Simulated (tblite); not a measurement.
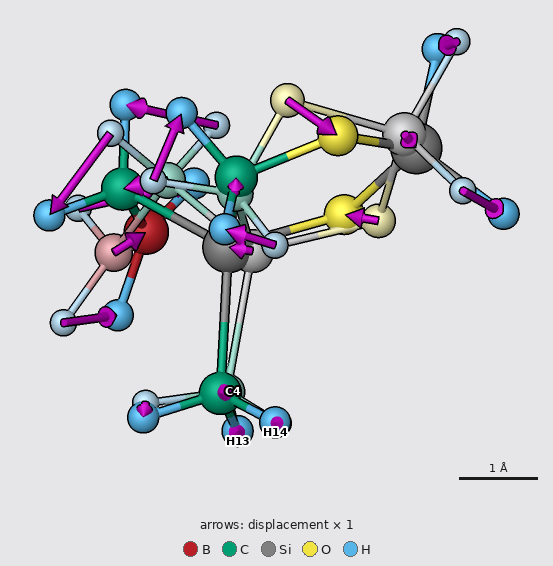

A relaxation of C3H11BO2Si2. The starting structure is drawn faded, the final one solid; purple arrows show the displacements, at their true length. The two geometries are superimposed by the best rigid fit.

A ball-and-stick model, seen from a free direction.

Computed with GFN2-xTB geometry optimisation, gas phase in tblite 0.8.0. 

**Atoms of which element are displaced furthest, and by how much?**

Hydrogen: up to 1.53 Å, against 0.86 Å for oxygen.

**What did the optimiser do to the structure, and how much energy did it gain?**

The atom that moves furthest after the best rigid fit is an H atom (1.53 Å). By element the largest moves are H 1.53 Å, O 0.86 Å, C 0.62 Å, B 0.52 Å, Si 0.34 Å. Among the contacts that change: O–Si 1.711 → 1.623 Å, C–Si 1.870 → 1.935 Å, O–Si 1.712 → 1.649 Å, C–Si 1.856 → 1.912 Å. Bond angles that change, for instance: Si–O–Si 100.7° → 116.8°, C–O–Si 103.9° → 118.8°, B–C–Si 113.8° → 104.3°. Among other motions, torsion angles change about C–O by about 55°, C–Si by about 55°, O–Si by about 50°. The energy falls by 34.9 kcal/mol in 179 geometry steps.

Run time: the GFN2-xTB geometry optimisation behind this (19 atoms in its input) took 5.8 s (wall time) on one thread of Intel Xeon at 2.5 GHz, with a peak memory of 0.18 GiB. The host was shared with other jobs.
